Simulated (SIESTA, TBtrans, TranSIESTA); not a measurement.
# 5 atomic layers of CdS(001), S-terminated, between Ag(100) leads: electron transport, part 3 of 4

Aim: how much does the transmission of 5 atomic layers of CdS(001), S-terminated, between Ag(100) leads hang on the level of theory, and what does each level cost? The current runs along the third cell vector; the first and last atoms are layers of the leads.

SIESTA 5.4.2, TranSIESTA 5.4.2 and TBtrans 5.4.2; PBE, numerical atomic orbitals (DZP), PseudoDojo norm-conserving files converted to PSML; other levels are named step by step (the session's first sound run).

So far. Step 2 (The electrode): SIESTA lists orbital radii in bohr. The longest on the lead's atoms, 6.90 bohr, is 3.65 Å, so two such orbitals overlap up to 7.30 Å; the nearest atoms of layers two apart are 10.58 Å apart. The projectors of the pseudopotentials let the Hamiltonian reach a little farther than the overlap. Step 3 (The junction at zero bias, case PBE, DZP): The open region is not held to a fixed charge; it ends 0.0038 electron over neutrality, which is small.

## Step 4: Transmission at zero bias, case PBE, DZP

This step: PBE, numerical atomic orbitals (DZP), PseudoDojo norm-conserving files converted to PSML; open system by non-equilibrium Green functions (TBtrans 5.4.2).

With the Hamiltonian fixed, the transmission follows on an energy grid along the real axis; no further self-consistency is needed.

Input file TBT.fdf:

```
TS.Voltage 0 eV
%block TBT.k
  12 0 0 0.0
  0 12 0 0.0
  0 0 1 0.0
%endblock TBT.k
%block TBT.Contour.line
  from -1.02 eV to 1.02 eV
  delta 0.04 eV
  method mid-rule
%endblock TBT.Contour.line
TBT.T.Bulk true
TBT.DOS.Gf true
TBT.T.Eig 0
TBT.Elecs.Eta 0.0001 eV
%include DEV.fdf
```

The run is started by

```
> OMP_NUM_THREADS=1 mpirun -n 4 tbtrans TBT.fdf > dzp.tbt0.out
```

Log:

```text
[set-up: chosen lines alone; mixer, timer, moment and ruler lines and repeats of a warning are left out throughout]
                           *  WELCOME TO TBtrans  *
reinit: Reading from file TBT.fdf
reinit: System Label: DEV
tbt: Number of transport k-points = 74
tbt: Electronic temperature (reference)             =  300.0000 K
tbt: No applied bias
tbt:           >> Electrodes <<
tbt: >> Left
tbt:   Chemical shift                               =    0.000000 eV
tbt:   Electronic temperature                       =  300.000000 K
tbt:   Electrode self-energy imaginary Eta          =  0.1000E-03 eV
tbt: >> Right
tbt:   Chemical shift                               =    0.000000 eV
tbt:   Electronic temperature                       =  300.000000 K
tbt:   Electrode self-energy imaginary Eta          =  0.1000E-03 eV
ts:              >> TBtrans contour <<
 Left principal cell is perfect!
 Right principal cell is perfect!
Region (15): [A]-device
  [ 9 -- 23 ]
  [ 1 -- 8 ]
  [ 9 -- 14 ]
  [ 24 -- 31 ]
  [ 17 -- 23 ]
Region (3): [TRI] device region
tbt: [memory] sum of electrode and sparse: 10.988 MB
tbt: Estimated file size of DEV.TBT.nc: 8.273 MB
[...]
Currents (ensure entire Fermi function window):
Left -> Right, V [V] / I [A]:  0.00000     V /  0.00000     A
Left -> Right, V [V] / P [W]:  0.00000     V /  0.00000     W
```

It took 6.3 min on 4 MPI ranks of Arm Neoverse V1, shared host; peak memory 0.22 GiB.

This step gave:

- transmission at the Fermi level: 0.05281
- open channels of the lead: 1.840
- conductance: 0.05295 G₀
- conductance per area: 2.38e13 S/m²
- thermopower: -4.390 μV/K

One spin. Transmission against energy, zero at the Fermi level:

| energy (eV) | transmission |
| --- | --- |
| -1.000 | 0.0664 |
| -0.880 | 0.0582 |
| -0.760 | 0.0534 |
| -0.640 | 0.0502 |
| -0.520 | 0.0483 |
| -0.400 | 0.0477 |
| -0.280 | 0.0477 |
| -0.160 | 0.0491 |
| -0.040 | 0.0517 |
| 0.000 | 0.0528 |
| 0.040 | 0.0541 |
| 0.160 | 0.0594 |
| 0.280 | 0.0709 |
| 0.400 | 0.108 |
| 0.520 | 0.0989 |
| 0.640 | 0.119 |
| 0.760 | 0.143 |
| 0.880 | 0.174 |
| 1.000 | 0.207 |

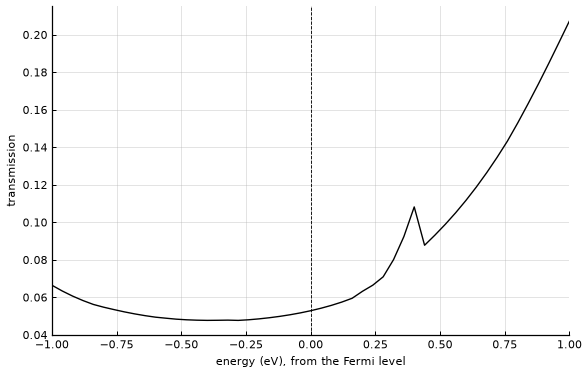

Transmission, plotted against energy.

At the mean Fermi level; k in fractions of b1, b2. Transmission by k, the first 40 of 74 rows:

| k1 | k2 | weight | t |
| --- | --- | --- | --- |
| -0.4167 | 0 | 0.01389 | 0.1037 |
| -0.3333 | 0 | 0.01389 | 0.1315 |
| -0.25 | 0 | 0.01389 | 0.1683 |
| -0.1667 | 0 | 0.01389 | 0.08894 |
| -0.08333 | 0 | 0.01389 | 0.3651 |
| 0 | 0 | 0.006944 | 0.5641 |
| 0.5 | 0 | 0.006944 | 0.09795 |
| -0.4167 | 0.08333 | 0.01389 | 0.05953 |
| -0.3333 | 0.08333 | 0.01389 | 0.06906 |
| -0.25 | 0.08333 | 0.01389 | 0.0764 |
| -0.1667 | 0.08333 | 0.01389 | 0.0342 |
| -0.08333 | 0.08333 | 0.01389 | 0.2049 |
| 0 | 0.08333 | 0.01389 | 0.3652 |
| 0.08333 | 0.08333 | 0.01389 | 0.2049 |
| 0.1667 | 0.08333 | 0.01389 | 0.0342 |
| 0.25 | 0.08333 | 0.01389 | 0.0764 |
| 0.3333 | 0.08333 | 0.01389 | 0.06906 |
| 0.4167 | 0.08333 | 0.01389 | 0.05953 |
| 0.5 | 0.08333 | 0.01389 | 0.05865 |
| -0.4167 | 0.1667 | 0.01389 | 0.01245 |
| -0.3333 | 0.1667 | 0.01389 | 0.01257 |
| -0.25 | 0.1667 | 0.01389 | 0.008717 |
| -0.1667 | 0.1667 | 0.01389 | 0.002205 |
| -0.08333 | 0.1667 | 0.01389 | 0.03425 |
| 0 | 0.1667 | 0.01389 | 0.08911 |
| 0.08333 | 0.1667 | 0.01389 | 0.03425 |
| 0.1667 | 0.1667 | 0.01389 | 0.002205 |
| 0.25 | 0.1667 | 0.01389 | 0.008717 |
| 0.3333 | 0.1667 | 0.01389 | 0.01257 |
| 0.4167 | 0.1667 | 0.01389 | 0.01245 |
| 0.5 | 0.1667 | 0.01389 | 0.01383 |
| -0.4167 | 0.25 | 0.01389 | 1.11e-4 |
| -0.3333 | 0.25 | 0.01389 | 5.61e-4 |
| -0.25 | 0.25 | 0.01389 | 7.61e-6 |
| -0.1667 | 0.25 | 0.01389 | 0.00872 |
| -0.08333 | 0.25 | 0.01389 | 0.07631 |
| 0 | 0.25 | 0.01389 | 0.1682 |
| 0.08333 | 0.25 | 0.01389 | 0.07631 |
| 0.1667 | 0.25 | 0.01389 | 0.00872 |
| 0.25 | 0.25 | 0.01389 | 7.61e-6 |

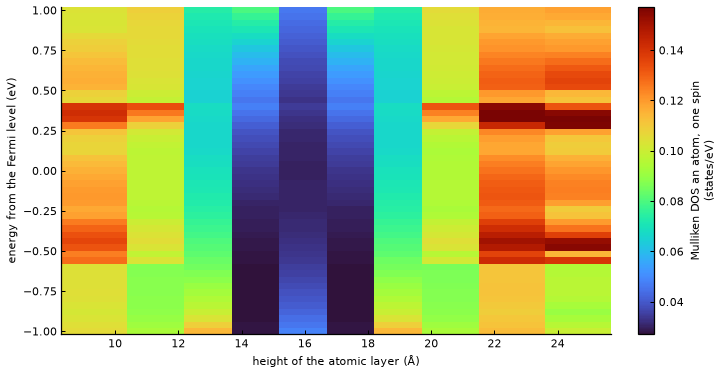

Mulliken DOS an atom, one spin over height of the atomic layer and energy from the Fermi level.

One spin. Table of open channels of the lead by energy, zero at the Fermi level:

| energy (eV) | open channels of the lead |
| --- | --- |
| -1.000 | 1.53 |
| -0.800 | 1.67 |
| -0.600 | 1.67 |
| -0.400 | 1.76 |
| -0.200 | 1.84 |
| 0.000 | 1.84 |
| 0.200 | 1.81 |
| 0.400 | 1.98 |
| 0.600 | 1.92 |
| 0.800 | 1.98 |
| 1.000 | 1.92 |

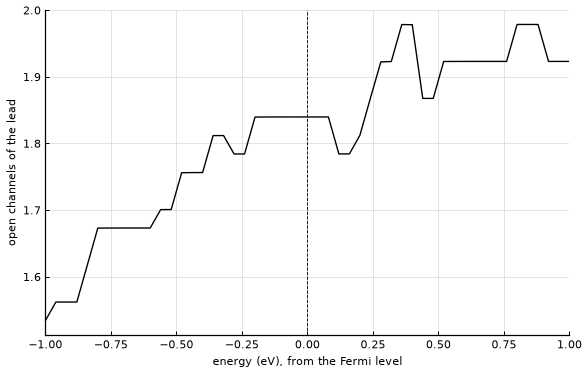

Open channels of the lead against energy.

One spin; device region. Table of density of states, device by energy, zero at the Fermi level; read off at these points:

| energy (eV) | density of states, device (states/eV) |
| --- | --- |
| -1.000 | 1.34 |
| -0.840 | 1.25 |
| -0.680 | 1.24 |
| -0.560 | 1.49 |
| -0.520 | 1.39 |
| -0.440 | 1.55 |
| -0.400 | 1.49 |
| -0.240 | 1.33 |
| -0.160 | 1.38 |
| -0.080 | 1.37 |
| 0.000 | 1.35 |
| 0.080 | 1.32 |
| 0.240 | 1.35 |
| 0.360 | 1.67 |
| 0.400 | 1.65 |
| 0.520 | 1.43 |
| 0.600 | 1.44 |
| 0.680 | 1.43 |
| 0.840 | 1.41 |
| 1.000 | 1.46 |

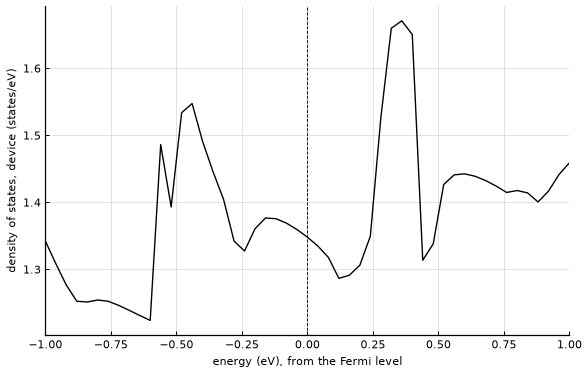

Density of states, device, plotted against energy.

The conductance is 0.0529 G0. The thermopower is negative, since T(E) rises through the Fermi level. By hand: With G0 = 2e²/h = 77.48 µS, G = 0.0529 × 77.48 µS = 4.10 µS, a resistance of 244 kΩ a cell. Mott's formula S = −(π²k²T/3e) d ln T/dE has the factor 7.33 µV/K × eV at 300 K; T(−0.05 eV) = 0.05140 and T(+0.05 eV) = 0.05452 give a slope of 0.590 per eV and S ≈ -4.32 µV/K, against -4.39 from the full integral. Per area that is a resistance of 0.0420 Ω µm².

## Step 5: Self-consistent junction, 0 V, case basis TZP

This step: PBE, numerical atomic orbitals (TZP), PseudoDojo norm-conserving files converted to PSML; open system by non-equilibrium Green functions (TranSIESTA 5.4.2).

Changed here: basis TZP. A smaller basis is cheaper as a rule and a larger one more complete; the conductance shows what that is worth. The electrode was run again at this level first.

Input file DEV.fdf:

```
SystemLabel DEV
NumberOfAtoms 31
NumberOfSpecies 3
%block ChemicalSpeciesLabel
  1 47 Ag
  2 16 S
  3 48 Cd
%endblock ChemicalSpeciesLabel
LatticeConstant 1.0 Ang
%block LatticeVectors
  4.150000 0.000000 0.000000
  0.000000 4.150000 0.000000
  0.000000 0.000000 33.970360
%endblock LatticeVectors
AtomicCoordinatesFormat Ang
%block AtomicCoordinatesAndAtomicSpecies
  0.000000 0.000000 1.037500 1
  2.075000 2.075000 1.037500 1
  2.075000 0.000000 3.112500 1
  0.000000 2.075000 3.112500 1
  0.000000 0.000000 5.187500 1
  2.075000 2.075000 5.187500 1
  2.075000 0.000000 7.262500 1
  0.000000 2.075000 7.262500 1
  0.000000 0.000000 9.337500 1
  2.075000 2.075000 9.337500 1
  2.075000 0.000000 11.412500 1
  0.000000 2.075000 11.412500 1
  0.000000 0.000000 12.945724 2
  2.075000 0.000000 14.446702 3
  2.075000 2.075000 15.947680 2
  0.000000 2.075000 17.448658 3
  0.000000 0.000000 18.949636 2
  2.075000 0.000000 20.482860 1
  0.000000 2.075000 20.482860 1
  0.000000 0.000000 22.557860 1
  2.075000 2.075000 22.557860 1
  2.075000 0.000000 24.632860 1
  0.000000 2.075000 24.632860 1
  0.000000 0.000000 26.707860 1
  2.075000 2.075000 26.707860 1
  2.075000 0.000000 28.782860 1
  0.000000 2.075000 28.782860 1
  0.000000 0.000000 30.857860 1
  2.075000 2.075000 30.857860 1
  2.075000 0.000000 32.932860 1
  0.000000 2.075000 32.932860 1
%endblock AtomicCoordinatesAndAtomicSpecies
XC.Functional GGA
XC.Authors PBE
PAO.BasisSize TZP
PAO.EnergyShift 0.01 Ry
PAO.SplitNorm 0.15
Mesh.Cutoff 300 Ry
ElectronicTemperature 300 K
Spin non-polarized
MaxSCFIterations 200
SCF.MustConverge true
SCF.DM.Tolerance 0.002
SCF.H.Tolerance 0.03 eV
TS.SCF.DM.Tolerance 0.0001
TS.SCF.H.Tolerance 2.205e-04 Ry
SCF.Mixer.Method Pulay
SCF.Mixer.Weight 0.05
SCF.Mixer.History 10
WriteMullikenPop 1
%block kgrid.MonkhorstPack
  6 0 0 0.0
  0 6 0 0.0
  0 0 2 0.0
%endblock kgrid.MonkhorstPack
%block TS.Elecs
  Left
  Right
%endblock TS.Elecs
%block TS.Elec.Left
  HS ELEC.TSHS
  DM-init bulk
  chemical-potential Left
  semi-inf-direction -A3
  electrode-position 1
  bulk true
  Eta 0.0001 eV
  Out-of-core true
  tbt.Out-of-core false
%endblock TS.Elec.Left
%block TS.Elec.Right
  HS ELEC.TSHS
  DM-init bulk
  chemical-potential Right
  semi-inf-direction +A3
  electrode-position end -1
  bulk true
  Eta 0.0001 eV
  Out-of-core true
  tbt.Out-of-core false
%endblock TS.Elec.Right
%block TS.ChemPots
  Left
  Right
%endblock TS.ChemPots
%block TS.ChemPot.Left
  mu V/2
  contour.eq
    begin
      C-Left
      T-Left
    end
%endblock TS.ChemPot.Left
%block TS.Contour.C-Left
  part circle
  from -130.0 eV + V/2 to -10 kT + V/2
  points 40
  method g-legendre
%endblock TS.Contour.C-Left
%block TS.Contour.T-Left
  part tail
  from prev to inf
  points 10
  method g-fermi
%endblock TS.Contour.T-Left
%block TS.ChemPot.Right
  mu -V/2
  contour.eq
    begin
      C-Right
      T-Right
    end
%endblock TS.ChemPot.Right
%block TS.Contour.C-Right
  part circle
  from -130.0 eV - V/2 to -10 kT - V/2
  points 40
  method g-legendre
%endblock TS.Contour.C-Right
%block TS.Contour.T-Right
  part tail
  from prev to inf
  points 10
  method g-fermi
%endblock TS.Contour.T-Right
TS.Elecs.Neglect.Principal true
TS.Contours.Eq.Pole 2.5 eV
%block TS.Contours.nEq
  neq
%endblock TS.Contours.nEq
%block TS.Contour.nEq.neq
  part line
  from -|V|/2 - 5 kT to |V|/2 + 5 kT
  delta 0.02 eV
  method mid-rule
%endblock TS.Contour.nEq.neq
Diag.ParallelOverK true
SaveElectrostaticPotential true
DM.UseSaveDM true
SolutionMethod transiesta
TS.Voltage 0 eV
TS.SCF.dQ.Converge false
TS.Contours.nEq.Eta 0.005 eV
```

The run is started by

```
> OMP_NUM_THREADS=1 mpirun -n 4 siesta DEV.fdf > tzp.scf0.out
```

Log:

```text
[...]
initatomlists: Number of atoms, orbitals, and projectors:     31   751   558
siesta: k-grid: Number of k-points = 46
ts: Voltage                                         =    0.0000 Volts
Attempting to read DM, EDM from TSDE file... Failed...
Attempting to read DM from file... Failed...
InitMesh: MESH = 48 x 48 x 360 = 829440
[...]
iscf     Eharris(eV)        E_KS(eV)     FreeEng(eV)     dDmax    Ef(eV) dHmax(eV)
[...]
ts-scf:   14  -142291.947933  -142291.914204  -142291.914204  0.000316 -2.738387  0.050985
[...]
ts-scf:   16  -142291.887800  -142291.882417  -142291.882417  0.000041 -2.738387  0.006758
ts-q:   247.256   151.240     0.742   151.240     0.765  0.344E-02
ts-scf:   17  -142291.875615  -142291.879069  -142291.879069  0.000042 -2.738387  0.001041
[...]
SCF Convergence by DM+H criterion
max |DM_out - DM_in|         :     0.0000420875
max |H_out - H_in|      (eV) :     0.0010413496
     Q(TS) - Q(dev)          :     0.0034400629
SCF cycle converged after 17 iterations
Total charge                  [Q]  :    552.00344
Excess charge                [dQ]  :  3.44006E-03
siesta:         Total = -120088.990402
siesta:         Fermi =      -2.738387
Job completed
```

It took 14 min on 4 MPI ranks; peak memory 1.6 GiB.

The open region is not held to a fixed charge; it ends 0.0034 electron over neutrality, which is small.

## Step 6: T(E) at 0 V, case basis TZP

This step: PBE, numerical atomic orbitals (TZP), PseudoDojo norm-conserving files converted to PSML; open system by non-equilibrium Green functions (TBtrans 5.4.2).

TBT.fdf is that of step 4.

The run is started by

```
> OMP_NUM_THREADS=1 mpirun -n 4 tbtrans TBT.fdf > tzp.tbt0.out
```

Log:

```text
[set-up: chosen lines alone; mixer, timer, moment and ruler lines and repeats of a warning are left out throughout]
                           *  WELCOME TO TBtrans  *
reinit: Reading from file TBT.fdf
reinit: System Label: DEV
tbt: Number of transport k-points = 74
tbt: Electronic temperature (reference)             =  300.0000 K
tbt: No applied bias
tbt:           >> Electrodes <<
tbt: >> Left
tbt:   Chemical shift                               =    0.000000 eV
tbt:   Electronic temperature                       =  300.000000 K
[...]
tbt:   Electronic temperature                       =  300.000000 K
tbt:   Electrode self-energy imaginary Eta          =  0.1000E-03 eV
ts:              >> TBtrans contour <<
 Left principal cell is perfect!
 Right principal cell is perfect!
Region (15): [A]-device
  [ 9 -- 23 ]
  [ 1 -- 8 ]
  [ 9 -- 14 ]
  [ 24 -- 31 ]
  [ 17 -- 23 ]
Region (3): [TRI] device region
tbt: [memory] sum of electrode and sparse: 16.670 MB
tbt: Estimated file size of DEV.TBT.nc: 10.865 MB
[...]
Currents (ensure entire Fermi function window):
Left -> Right, V [V] / I [A]:  0.00000     V /  0.00000     A
Left -> Right, V [V] / P [W]:  0.00000     V /  0.00000     W
```

Wall time 14 min (4 MPI ranks); peak memory 0.26 GiB.

One spin. The transmission by energy, zero at the Fermi level:

| energy (eV) | transmission |
| --- | --- |
| -1.000 | 0.0680 |
| -0.920 | 0.0622 |
| -0.800 | 0.0564 |
| -0.720 | 0.0539 |
| -0.600 | 0.0513 |
| -0.520 | 0.0503 |
| -0.400 | 0.0499 |
| -0.320 | 0.0503 |
| -0.200 | 0.0515 |
| -0.120 | 0.0532 |
| 0.000 | 0.0569 |
| 0.120 | 0.0625 |
| 0.200 | 0.0694 |
| 0.320 | 0.0862 |
| 0.400 | 0.119 |
| 0.480 | 0.104 |
| 0.600 | 0.126 |
| 0.720 | 0.151 |
| 0.800 | 0.172 |
| 0.880 | 0.194 |
| 1.000 | 0.228 |

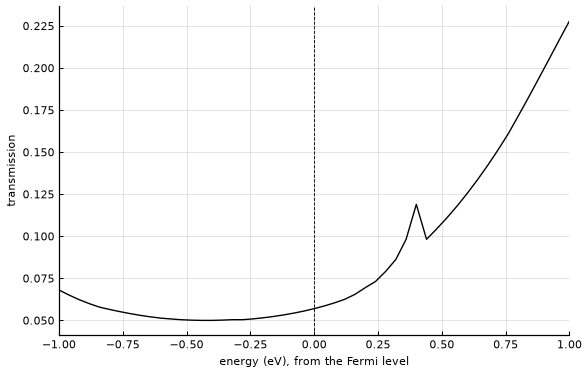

Transmission against energy.

The conductance is 0.0571 G0, 7.8 % over that of the case PBE, DZP. The thermopower is negative, since T(E) rises through the Fermi level. Per area that is a resistance of 0.0389 Ω µm².

## Step 7: Self-consistent junction, 0 V, case energy shift 0.02 Ry

This step: PBE, numerical atomic orbitals (DZP), PseudoDojo norm-conserving files converted to PSML; open system by non-equilibrium Green functions (TranSIESTA 5.4.2).

Changed here: energy shift 0.02 Ry. The energy shift sets how far the orbitals reach: a smaller one gives longer tails, which matter for tunnelling. The electrode was run again at this level first.

Changes to DEV.fdf since step 5:

```diff
@@ -50,4 +50,4 @@
 XC.Authors PBE
-PAO.BasisSize TZP
-PAO.EnergyShift 0.01 Ry
+PAO.BasisSize DZP
+PAO.EnergyShift 0.02 Ry
 PAO.SplitNorm 0.15
```

The run is started by

```
> OMP_NUM_THREADS=1 mpirun -n 4 siesta DEV.fdf > short.scf0.out
```

Log:

```text
[...]
initatomlists: Number of atoms, orbitals, and projectors:     31   571   558
siesta: k-grid: Number of k-points = 46
ts: Voltage                                         =    0.0000 Volts
Attempting to read DM, EDM from TSDE file... Failed...
Attempting to read DM from file... Failed...
InitMesh: MESH = 48 x 48 x 360 = 829440
[...]
iscf     Eharris(eV)        E_KS(eV)     FreeEng(eV)     dDmax    Ef(eV) dHmax(eV)
[...]
ts-scf:   11  -142276.627708  -142276.588725  -142276.588725  0.000417 -2.015501  0.006524
[...]
ts-scf:   13  -142276.555013  -142276.585997  -142276.585997  0.000322 -2.015501  0.002752
ts-q:   247.304   151.291     0.696   151.291     0.711  0.245E-02
ts-scf:   14  -142276.585185  -142276.585601  -142276.585601  0.000007 -2.015501  0.000974
[...]
SCF Convergence by DM+H criterion
max |DM_out - DM_in|         :     0.0000074769
max |H_out - H_in|      (eV) :     0.0009739095
     Q(TS) - Q(dev)          :     0.0024498625
SCF cycle converged after 14 iterations
Total charge                  [Q]  :    552.00245
Excess charge                [dQ]  :  2.44986E-03
siesta:         Total = -120053.657385
siesta:         Fermi =      -2.015501
Job completed
```

Run time: 6.3 min. Hardware: 4 MPI ranks; peak memory 1.2 GiB.

The open region is not held to a fixed charge; it ends 0.0024 electron over neutrality, which is small.

## Step 8: Transmission at zero bias, case energy shift 0.02 Ry

This step: PBE, numerical atomic orbitals (DZP), PseudoDojo norm-conserving files converted to PSML; open system by non-equilibrium Green functions (TBtrans 5.4.2).

TBT.fdf is that of step 6.

The run is started by

```
> OMP_NUM_THREADS=1 mpirun -n 4 tbtrans TBT.fdf > short.tbt0.out
```

Log:

```text
[set-up: chosen lines alone; mixer, timer, moment and ruler lines and repeats of a warning are left out throughout]
                           *  WELCOME TO TBtrans  *
reinit: Reading from file TBT.fdf
reinit: System Label: DEV
tbt: Number of transport k-points = 74
tbt: Electronic temperature (reference)             =  300.0000 K
tbt: No applied bias
tbt:           >> Electrodes <<
tbt: >> Left
tbt:   Chemical shift                               =    0.000000 eV
tbt:   Electronic temperature                       =  300.000000 K
[...]
tbt:   Electronic temperature                       =  300.000000 K
tbt:   Electrode self-energy imaginary Eta          =  0.1000E-03 eV
ts:              >> TBtrans contour <<
 Left principal cell is perfect!
 Right principal cell is perfect!
Region (15): [A]-device
  [ 9 -- 23 ]
  [ 1 -- 8 ]
  [ 9 -- 14 ]
  [ 24 -- 31 ]
  [ 18 -- 23 ]
Region (3): [TRI] device region
tbt: [memory] sum of electrode and sparse: 8.965 MB
tbt: Estimated file size of DEV.TBT.nc: 8.273 MB
[...]
Currents (ensure entire Fermi function window):
Left -> Right, V [V] / I [A]:  0.00000     V /  0.00000     A
Left -> Right, V [V] / P [W]:  0.00000     V /  0.00000     W
```

Elapsed: 6.3 min, on 4 MPI ranks; peak memory 0.21 GiB.

One spin. Table of transmission by energy, zero at the Fermi level:

| energy (eV) | transmission |
| --- | --- |
| -1.000 | 0.0635 |
| -0.880 | 0.0549 |
| -0.760 | 0.0501 |
| -0.640 | 0.0469 |
| -0.520 | 0.0451 |
| -0.400 | 0.0446 |
| -0.280 | 0.0451 |
| -0.160 | 0.0468 |
| -0.040 | 0.0498 |
| 0.000 | 0.0511 |
| 0.040 | 0.0527 |
| 0.160 | 0.0601 |
| 0.280 | 0.0713 |
| 0.400 | 0.0855 |
| 0.520 | 0.104 |
| 0.640 | 0.126 |
| 0.760 | 0.154 |
| 0.880 | 0.187 |
| 1.000 | 0.222 |

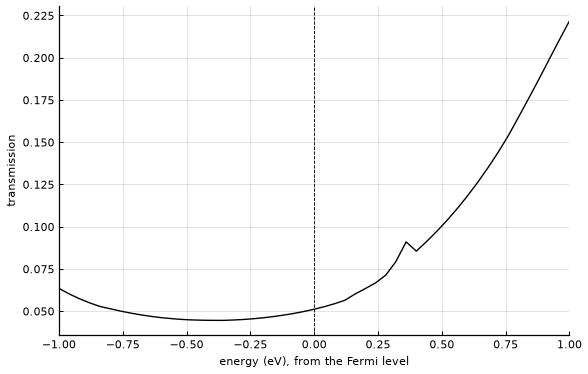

Transmission against energy.

The conductance is 0.0513 G0, 3.1 % under that of the case PBE, DZP. The thermopower is negative, since T(E) rises through the Fermi level. Per area that is a resistance of 0.0433 Ω µm².

## Step 9: Self-consistent junction, 0 V, case basis SZP

This step: PBE, numerical atomic orbitals (SZP), PseudoDojo norm-conserving files converted to PSML; open system by non-equilibrium Green functions (TranSIESTA 5.4.2).

Changed here: basis SZP. A smaller basis is cheaper as a rule and a larger one more complete; the conductance shows what that is worth. The electrode was run again at this level first.

Changes to DEV.fdf since step 7:

```diff
@@ -50,4 +50,4 @@
 XC.Authors PBE
-PAO.BasisSize DZP
-PAO.EnergyShift 0.02 Ry
+PAO.BasisSize SZP
+PAO.EnergyShift 0.01 Ry
 PAO.SplitNorm 0.15
```

The run is started by

```
> OMP_NUM_THREADS=1 mpirun -n 4 siesta DEV.fdf > szp.scf0.out
```

Log:

```text
[...]
initatomlists: Number of atoms, orbitals, and projectors:     31   391   558
siesta: k-grid: Number of k-points = 46
ts: Voltage                                         =    0.0000 Volts
Attempting to read DM, EDM from TSDE file... Failed...
Attempting to read DM from file... Failed...
InitMesh: MESH = 48 x 48 x 360 = 829440
[...]
iscf     Eharris(eV)        E_KS(eV)     FreeEng(eV)     dDmax    Ef(eV) dHmax(eV)
[...]
ts-scf:    8  -142214.636530  -142214.621206  -142214.621206  0.000790 -2.855848  0.016306
[...]
ts-scf:   10  -142214.621848  -142214.635263  -142214.635263  0.000067 -2.855848  0.003278
ts-q:   246.974   150.973     1.029   150.973     1.026  0.207E-02
ts-scf:   11  -142214.629317  -142214.632302  -142214.632302  0.000093 -2.855848  0.002182
[...]
SCF Convergence by DM+H criterion
max |DM_out - DM_in|         :     0.0000925729
max |H_out - H_in|      (eV) :     0.0021818333
     Q(TS) - Q(dev)          :     0.0020710019
SCF cycle converged after 11 iterations
Total charge                  [Q]  :    552.00207
Excess charge                [dQ]  :  2.07100E-03
siesta:         Total = -120079.028258
siesta:         Fermi =      -2.855848
Job completed
```

Elapsed: 2.4 min, on 4 MPI ranks; peak memory 1.1 GiB.

The open region is not held to a fixed charge; it ends 0.0021 electron over neutrality, which is small. The largest force on an atom between the electrode layers and over 3 Å from them is 1.1 eV/Å, so this geometry lies well off its minimum at this level.

[end of part 3 of 4]

[Logs are printed without paths, hosts, clocks, repeated set-up lines and the standing remarks that a program may print on its own settings, such as how far it seeks lower states.]

[Hosts, paths, dates, database ids (printed as entryN), source tags and the programs' standing remarks are cut or masked in the printed files.]

[The hand estimate by Mott's formula is printed only where it lies within 25 % of the full integral.]
